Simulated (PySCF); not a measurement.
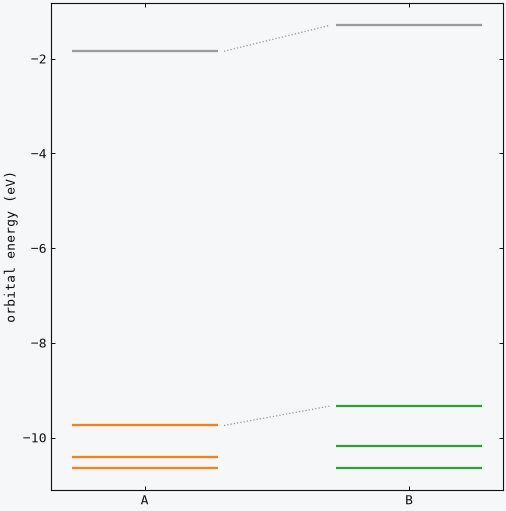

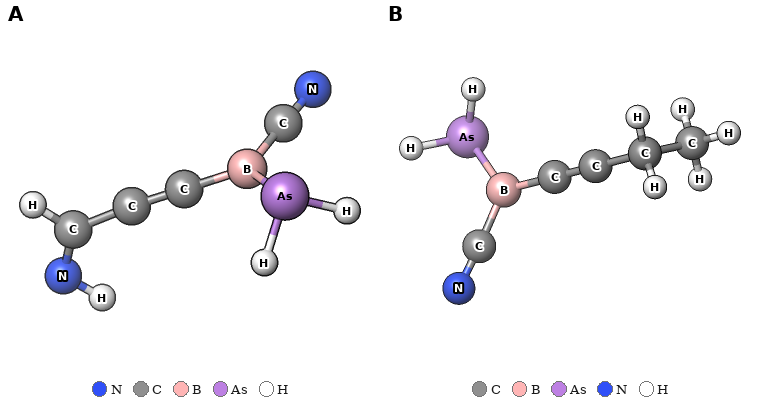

Related molecules: A is C₄H₄AsBN₂, SMILES [H]/N=C\C#CB([AsH2])C#N; B is C₅H₇AsBN, SMILES CCC#CB([AsH2])C#N. Frontier orbital energies, ωB97X-D/def2-SVPD in PySCF 2.14.0, at a GFN2-xTB geometry (no frequency check); drawn are at most three filled levels and, in grey, the LUMO with any level within 0.03 eV of it; dotted lines join the HOMOs and the LUMOs.

Q: What does the change do to the frontier levels?

A: From A to B the HOMO rises by 0.41 eV and the LUMO rises by 0.55 eV, so the separation goes from 7.90 to 8.04 eV.

Caveats, for all or some of the runs: the tight-binding geometry is rougher than a DFT one and adds to the error.

Run times: of two timed runs behind this (TDDFT wB97X-D/def2-SVPD; inputs of 12 to 15 atoms), the shorter needed 82 s of wall time and the longer 2.2 min, on one thread of AMD EPYC. The hosts were shared with other jobs.
